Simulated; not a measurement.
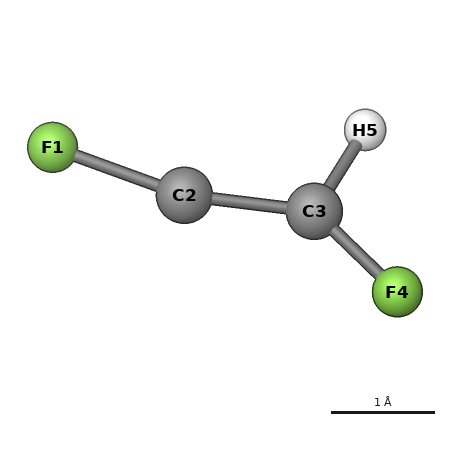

The picture comes from a calculation with the program.

Atoms carry their numbers in the input. State: charge +1, singlet. Geometry: atoms displaced at random (about 0.1 Å) from a stationary point of GFN2-xTB.

Give the bond lengths.

```
 bond  length (Å)   order
F1–C2       1.387  single
C2–C3       1.283  double
C3–F4       1.169  single
C3–H5       1.145  single
```

Timing: the CCSD(T)/def2-TZVPP run behind this (5 atoms in its input) took 47 s (wall time) on 4 threads (processor not recorded). The program was a development build.
